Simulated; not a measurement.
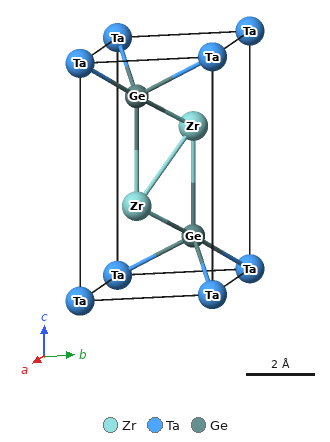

Figure 1. The structure as given in the input (ball-and-stick view of the cell of the calculation, seen slightly off an axis). An atom can appear more than once, as a periodic image.

## Run report: Zr$_{2}$TaGe$_{2}$, band-structure calculation

System: Zr$_{2}$TaGe$_{2}$ (5 atoms in the cell).
Method: DFT PBE, scalar-relativistic, plane waves, PAW, no spin polarisation.

The structure was made by a generator, so it may or may not be a known phase. Figures and captions count atoms from 1; the log counts them from 0 in places.

Input file
```yaml
crystal:
  lattice:
    - [4.0551660476, 0.0, 0.0]
    - [-2.0275830238, 3.5118768138, 0.0]
    - [0.0, 0.0, 7.2036452962]
  atoms:
    - { symbol: Zr, position: [0.3333333333, 0.6666666667, 0.6459408054] }
    - { symbol: Zr, position: [0.6666666667, 0.3333333333, 0.3540591946] }
    - { symbol: Ta, position: [0.0, 0.0, 0.0] }
    - { symbol: Ge, position: [0.3333333333, 0.6666666667, 0.1838783585] }
    - { symbol: Ge, position: [0.6666666667, 0.3333333333, 0.8161216415] }
basis:
  ecutwfc: 420
kpoints:
  mp_grid: { grid: [12, 12, 6] }
  band_path:
    path:
      - [[0.0, 0.0, 0.0], [0.5, 0.0, 0.0], [0.33333333, 0.33333333, 0.0], [0.0, 0.0, 0.0], [0.0, 0.0, 0.5], [0.5, 0.0, 0.5], [0.33333333, 0.33333333, 0.5], [0.0, 0.0, 0.5]]
      - [[0.5, 0.0, 0.5], [0.5, 0.0, 0.0]]
      - [[0.33333333, 0.33333333, 0.5], [0.33333333, 0.33333333, 0.0]]
    npoints: 14
hamiltonian:
  xc: pbe
scf:
  occupations: { method: gaussian, width: 0.1 }
  n_extra_bands: 12
output:
  forces: true
  stress: true
  eigenvalues: true
  populations: true
  dos: { projected: true, de: 0.02, nscf_kmesh: { grid: [15, 15, 8] } }
  bader: true
  write_density: true
  write_potential: true
  elf: true
  volumetric_format: npy
```

Command:
```bash
dft run input.yaml --threads 1 --pin off --max-ram 2560MiB --backend cpu --events-out ev --progress --plain --runs-dir out
```

What the program printed
```
scf.n_extra_bands = 12 over 33 filled bands (N_el = 65.0): the run solves 45 bands
Engine: dft, x86_64-unknown-linux-gnu
Pseudopotentials: kind: paw
Pseudopotential: Zr, paw, valence charge 12, recommended cutoff 420 eV (normal), Zr.paw
Pseudopotential: Ta, paw, valence charge 13, recommended cutoff 420 eV (normal), Ta.paw
Pseudopotential: Ge, paw, valence charge 14, recommended cutoff 420 eV (normal), Ge.paw
Functional definition: PBE
  parameter kappa = 0.804
  parameter beta = 0.06672455060314922
  exchange = pbe_x(kappa = kappa, mu = beta*pi^2/3)
  correlation = pbe_c(beta = beta)
Crystal: 5 atoms, lattice volume = 102.589 Å³
Basis set: ecut = 420 eV, 2005 PW (Γ), exchange–correlation on 60×60×100 points (8 copies of the dense FFT grid, shifted against one another)
Bands: 45, of which v1, the nominal top of the filled ones, is band 33 counted from 1 (32 counted from 0)
Symmetry: 12 space group operations
Space group: P-3m1 (ITA 164), of the structure as read, at distance tolerance 4.7e-5 Å
k-points: 100 of 864
Non-local potential: Zr, projectors of the file, l = 0: 3, l = 1: 2, l = 2: 2, l = 3: 2
Non-local potential: Ta, projectors of the file, l = 0: 3, l = 1: 2, l = 2: 2, l = 3: 1
Non-local potential: Ge, projectors of the file, l = 0: 2, l = 1: 2, l = 2: 3, l = 3: 1
PAW form: soft (Blöchl's): semilocal exchange-correlation on the pseudo side does not see the compensation charge
PAW one-centre angular grid: Zr, 590 points (default); XC on 64 Gauss nodes
PAW one-centre angular grid: Ta, 590 points (default); XC on 64 Gauss nodes
PAW one-centre angular grid: Ge, 590 points (default); XC on 64 Gauss nodes
Initial density: superposition of atomic densities (neutral atoms: chi_scale 0, normalization atom), corrected by the library's trained network
Initial wavefunctions: pseudopotential atomic-orbital guess
Functional: x = pbe(κ = 0.804, μ = 0.2195149727645171), c = pbe(β = 0.06672455060314922)
SCF iter   1: F=—  HF=-26891.025847 eV  |F-HF|=—  |Δ(HF+E_count)|=         —  Δρ=5.41e-3  dr2=9.98e-2  ethr=1.77e-3  ⟨swp⟩=6.1  Hψ=18763  notcnv=0  defer=43
preconditioner: auto → Kerker (q_TF=auto, 2.528 Å⁻¹)  [metal: Δε(μ)=0.007 eV  Ē_g=6.449 eV  σ=0.100 eV  W_gap=0.04  n_scr=34 (ndim 8)  ℏωp=16.8 eV  f_vac=0.000  D(μ)=3.33/eV (n_scr^D=22)]
SCF iter   2: F=—  HF=-26891.019073 eV  |F-HF|=—  |Δ(HF+E_count)|=   6.77e-3  Δρ=3.24e-3  dr2=3.73e-2  ethr=1.54e-4  ⟨swp⟩=1.0  Hψ=5300  notcnv=0  defer=49
SCF iter   3: F=—  HF=-26891.015069 eV  |F-HF|=—  |Δ(HF+E_count)|=   4.00e-3  Δρ=6.14e-4  dr2=5.75e-4  ethr=5.73e-5  ⟨swp⟩=2.0  Hψ=4559  notcnv=0  defer=49
SCF iter   4: F=—  HF=-26891.014863 eV  |F-HF|=—  |Δ(HF+E_count)|=   2.06e-4  Δρ=2.95e-4  dr2=1.90e-4  ethr=8.85e-7  ⟨swp⟩=2.0  Hψ=5864  notcnv=0  defer=49
SCF iter   5: F=—  HF=-26891.014807 eV  |F-HF|=—  |Δ(HF+E_count)|=   5.63e-5  Δρ=1.10e-4  dr2=2.90e-5  ethr=2.93e-7  ⟨swp⟩=2.0  Hψ=6019  notcnv=0  defer=49
SCF iter   6: F=—  HF=-26891.014835 eV  |F-HF|=—  |Δ(HF+E_count)|=   2.82e-5  Δρ=2.91e-5  dr2=1.35e-6  ethr=4.47e-8  ⟨swp⟩=2.0  Hψ=4852  notcnv=0  defer=49
SCF iter   7: F=-26891.014835 eV  HF=-26891.014835 eV  |F-HF|=5.55e-9  |Δ(HF+E_count)|=   2.86e-8  Δρ=6.70e-6  dr2=5.22e-8  ethr=1.54e-10  ⟨swp⟩=11.3  Hψ=30302  notcnv=0
SCF 1 converged in 7 iterations: F = -26891.014835 eV  dr2 = 5.22e-8
  greatest PAW one-centre occupation: 0.999 electrons in one spin orbital (limit 2), on the Ta atom at site 2 (counted from 0), in its partial waves of l = 0
NSCF: frozen V_eff on 129 k-points
NSCF: frozen V_eff on 192 k-points
SCF converged after 7 iterations
Free energy (F): -26891.014835 eV
Harris-Foulkes:  -26891.014835 eV  (|F-HF|=5.55e-9)
Internal energy: -26890.997330 eV  (E = F + TS)
E sigma→0 (E₀):  -26891.006082 eV
Entropy (-TS):   -0.017505 eV (-3.501 meV/atom)
Fermi energy:    13.666927 eV
--- Per-component energies (eV) ---
  E_band       = -535.410380
  E_kinetic    = 1255.608642
  E_local      = -6757.637249  (includes V_loc(G=0)·N_el)
  E_nonlocal   = 1011.919443
  E_hartree    = 2785.544853
  E_xc         = -694.136973
  E_vxc        = -716.875680  (∫ρ·V_xc dr)
  E_paw        = -18344.197317  (= ΣΔE_a)
  E_vpaw       = -899.522720  (= ΣTr[D̂ρ^β])
  E_aug_tail   = 0.000782  (compensation charges beyond the density's cutoff)
  E_ewald      = -6148.099511
  E_smearing   = -0.017505  (= −TS)
  E_closure    = -0.000000  (closes the sum)
  Σ components = -26891.014835   (vs F -26891.014835, Δ=0.00e0)
--- Forces (eV/Å), atoms counted from 1 ---
  atom   1  Zr     0.00000000    -0.00000000     0.00303511
  atom   2  Zr     0.00000000     0.00000000    -0.00303511
  atom   3  Ta     0.00000000    -0.00000000     0.00000000
  atom   4  Ge    -0.00000000    -0.00000000    -0.00801859
  atom   5  Ge     0.00000000     0.00000000     0.00801859
  max |Σ_I F_I| component: 2.10e-30 eV/Å
--- Stress (GPa, compression-positive) ---
        0.002994      -0.000000       0.000000
        0.000000       0.002994      -0.000000
        0.000000      -0.000000       0.035979
  P = ⅓ Tr σ = 0.0140 GPa (0.140 kbar)
--- Band table (eV; the first three rows and the last of 100) ---
  k-point 0: bands = ["-54.8424", "-35.3203", "-35.2347", "-21.3536", "-21.3536", "-21.2616", "-13.5215", "-13.4315", "-13.4315", "-13.2592", "-13.2592", "-13.1896", "-10.3850", "-10.3850", "-10.3694", "-10.3694", "-10.3668", "-10.3614", "-10.3421", "-10.3421", "-10.3319", "-10.3319", "2.9077", "5.2644", "8.6311", "10.5221", "10.5221", "11.9065", "11.9065", "11.9851", "12.4287", "12.4287", "13.9250", "14.9532", "14.9532", "15.5359", "15.5359", "15.6066", "15.8971", "15.9419", "15.9419", "16.7112", "17.8659", "17.8659", "19.7585"]
  k-point 1: bands = ["-54.8424", "-35.3203", "-35.2347", "-21.3536", "-21.3536", "-21.2616", "-13.5206", "-13.4314", "-13.4314", "-13.2594", "-13.2594", "-13.1908", "-10.3852", "-10.3852", "-10.3692", "-10.3692", "-10.3667", "-10.3614", "-10.3417", "-10.3417", "-10.3322", "-10.3322", "2.9535", "5.1553", "8.7273", "10.4578", "10.4578", "11.9128", "12.0683", "12.0683", "12.5151", "12.5151", "13.8428", "14.5405", "14.5405", "15.1542", "15.1542", "15.5058", "16.4184", "16.4680", "16.4680", "16.7218", "18.2031", "18.2031", "19.5630"]
  k-point 2: bands = ["-54.8424", "-35.3203", "-35.2347", "-21.3536", "-21.3536", "-21.2617", "-13.5187", "-13.4312", "-13.4312", "-13.2596", "-13.2596", "-13.1931", "-10.3856", "-10.3856", "-10.3688", "-10.3688", "-10.3666", "-10.3613", "-10.3410", "-10.3410", "-10.3328", "-10.3328", "3.0565", "4.9354", "8.9198", "10.3526", "10.3526", "11.7343", "12.3997", "12.3997", "12.7742", "12.7742", "13.7892", "13.9839", "13.9839", "14.5033", "14.5033", "15.4388", "16.9853", "17.1931", "17.1931", "17.2798", "18.8099", "18.8099", "18.8507"]
  k-point 99: bands = ["-54.8417", "-35.2724", "-35.2724", "-21.3772", "-21.3772", "-21.2566", "-13.5444", "-13.5444", "-13.5273", "-13.2625", "-13.1954", "-13.1954", "-10.3875", "-10.3875", "-10.3837", "-10.3678", "-10.3669", "-10.3669", "-10.3468", "-10.3373", "-10.3373", "-10.3368", "5.1077", "5.1077", "9.0364", "9.7107", "9.7107", "11.2275", "11.7492", "11.7492", "12.4578", "13.3303", "13.3303", "13.6137", "15.2573", "15.7079", "15.7079", "15.7870", "15.9660", "15.9660", "17.8135", "17.8135", "18.2279", "18.6922", "18.6922"]
--- Löwdin populations: 5 sites ---
  site symbol       q [e]
     0     Zr     11.6876
     1     Zr     11.6876
     2     Ta     12.5069
     3     Ge     14.4508
     4     Ge     14.4508
  spilling = 0.003330 (of n_electrons = 65.000000)
--- Bader charges: 5 sites ---
  site symbol  charge [e]  shift [e]
     0     Zr      0.9647     0.0002
     1     Zr      0.9647     0.0002
     2     Ta      0.9595     0.0005
     3     Ge     -1.4444     0.0005
     4     Ge     -1.4444     0.0005
  estimated error of the sums over rays = 9.2e-4 e
```

File bader_charges.tsv
```
# site	symbol	x_ang	y_ang	z_ang	partial_charge_e	electrons	volume_ang3	relative_density_drop	shared_charge_e	partial_wave_shift_e
# quadrature_error_electrons = 9.2e-4
0	Zr	0.0000	2.3413	4.6531	0.96465	39.03535	19.48	-	0.96465	0.00023
1	Zr	2.0276	1.1706	2.5505	0.96465	39.03535	19.48	-	0.96465	0.00023
2	Ta	0.0000	0.0000	0.0000	0.95946	72.04054	17.48	-	0.95946	0.00050
3	Ge	0.0000	2.3413	1.3246	-1.44438	33.44438	23.07	-	-1.44438	0.00048
4	Ge	2.0276	1.1706	5.8791	-1.44439	33.44439	23.07	-	-1.44439	0.00048
```

File populations.tsv
```
# site	symbol	l	j	q
# orbitals = lowdin
# n_electrons = 65.000000
# spilling = 0.003330
0	Zr	0_4S	-	1.937108
0	Zr	0_5S	-	0.569530
0	Zr	1_4P	-	5.971072
0	Zr	2_4D	-	3.209851
1	Zr	0_4S	-	1.937108
1	Zr	0_5S	-	0.569530
1	Zr	1_4P	-	5.971072
1	Zr	2_4D	-	3.209851
2	Ta	0_5S	-	1.946027
2	Ta	0_6S	-	0.566559
2	Ta	1_5P	-	5.982516
2	Ta	2_5D	-	4.011817
3	Ge	0_4S	-	1.370936
3	Ge	1_4P	-	3.085760
3	Ge	2_3D	-	9.994054
4	Ge	0_4S	-	1.370936
4	Ge	1_4P	-	3.085760
4	Ge	2_3D	-	9.994054
```

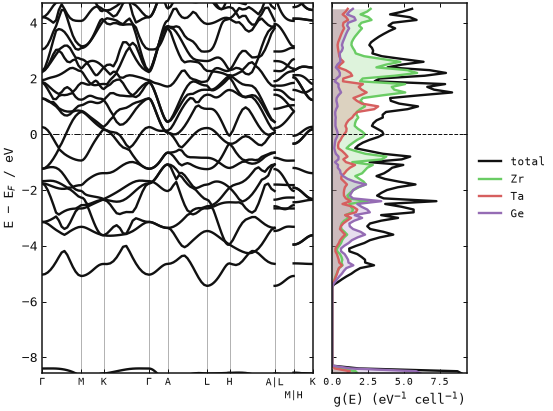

Figure 2. Band structure along Γ–M–K–Γ–A–L–H–A|L–M|H–K and density of states (projected on Löwdin-orthogonalised atomic shells), with energies from the Fermi level. Bands cross the Fermi level: a metal at this level of theory.

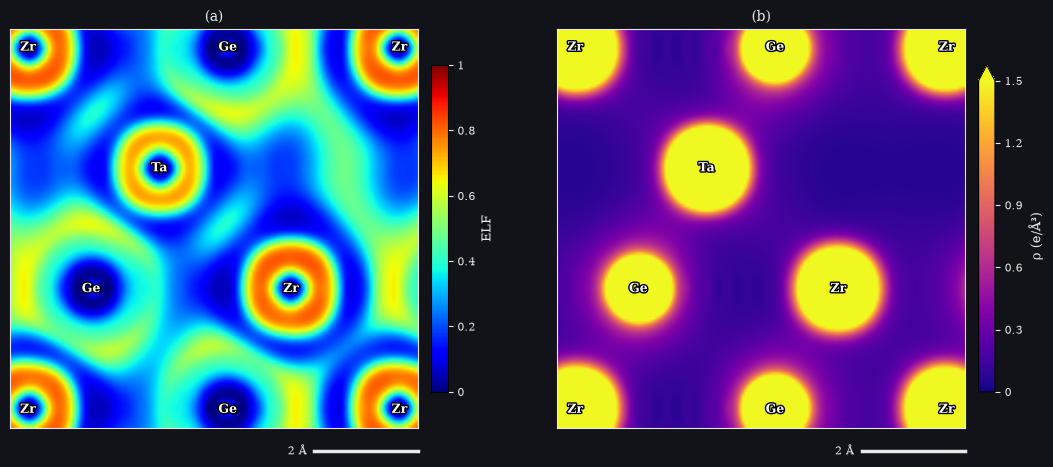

Figure 3. (a) ELF; (b) valence charge density (pseudo) on the (110) plane of the conventional cell. Atoms in the plane: Zr, Ta and Ge. Zr–Ge (2.64 Å): ρ at the midpoint is about 0.33 e/Å³; the ELF is about 0.30 at the midpoint (no localised pair between them). Ta–Ge (2.69 Å): ρ is about 0.35 e/Å³ halfway; the ELF is about 0.40 at the midpoint; no localised pair between them. Zr–Zr (3.15 Å): ρ at the midpoint is about 0.18 e/Å³; the ELF is about 0.25 at the midpoint (no localised pair between them). Away from the nuclei the density in this plane falls to 0.06 e/Å³ at its lowest. The strong features right at Zr and Ta lie inside the PAW spheres (semicore, d or f shells) and say nothing about bonding. Core electrons are frozen (PAW), so the fields are smoothed inside the atomic spheres.

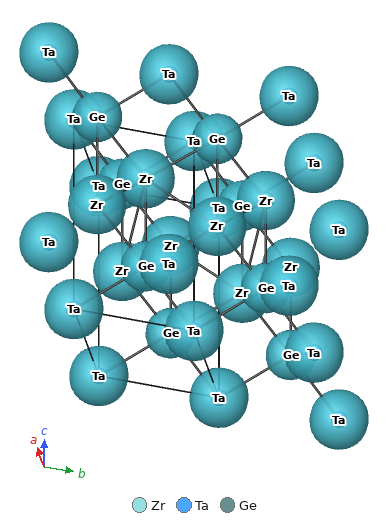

Figure 4. Isosurface of the valence electron density at 0.8 e/Å³ (cyan), seen at an oblique angle. Sticks mark near contacts. The outline is the cell set on symmetry axes. At this value the density breaks into separate islands; it holds about 65 % of the electrons treated as valence (semicore included). It is pinched off along the Zr–Ge (2.64 Å), Ta–Ge (2.69 Å) and Zr–Zr (3.15 Å) contacts. On the grid the lowest density along these lines, outside the cores, is 0.33 e/Å³ (Zr–Ge, 2.64 Å), 0.35 e/Å³ (Ta–Ge, 2.69 Å) and 0.18 e/Å³ (Zr–Zr, 3.15 Å).

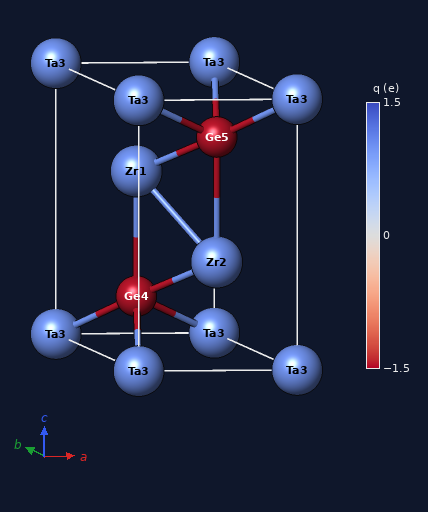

Figure 5. Bader charges, as the colour of each atom (ball-and-stick view of the cell of the calculation, seen at an oblique angle; atoms are numbered from 1 in the order of the input). By element: Zr +0.96, Ta +0.96 and Ge −1.44 e.

Results in brief

| quantity | value |
| --- | --- |
| outcome | converged |
| space group (tolerance 0.01 Å) | P-3m1 (164) |
| electrons treated | 65 |
| free energy | −26891.0148 eV |
| Fermi energy | 13.667 eV |
| gap on the k-point mesh | none (metallic) |
| pressure | 0.01 GPa |
| largest force (length of the vector) | 0.008 eV/Å |
| hardware | 1 thread of AMD EPYC (Zen 3), 189 GiB of memory available, shared host |
| wall time | 2.6 min |
| peak memory | 0.82 GiB |

Spin–orbit coupling is left out, which matters for Ta.
